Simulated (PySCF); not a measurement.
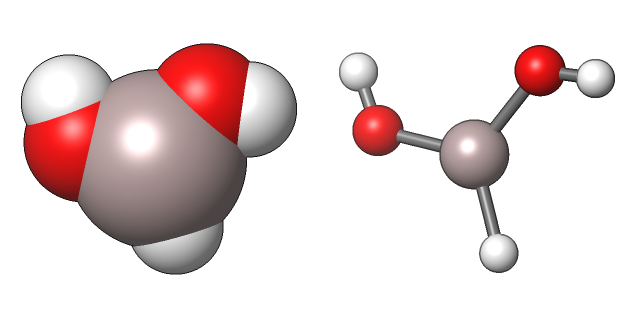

Simulated data, not a measurement (program: PySCF).

The same structure drawn twice, from different directions. Colours: aluminium light grey, hydrogen white, oxygen red.

### Which formula does it have?

AlH3O2, 6 atoms: 1 aluminium, 3 hydrogen and 2 oxygen.

### How many sets of symmetry-equivalent atoms are there?

6: 1 Al, 1 H, 1 O, 1 H, 1 O, 1 H.

### Count the bonded pairs by element.

2 Al–O, 2 O–H, 1 Al–H. Sticks follow a distance rule.

Time and hardware: the PBE0-D4/def2-TZVP run behind this (6 atoms in its input) took 85 s (wall time) on 4 threads of Arm Neoverse V2. The host was shared, so the time is rough.
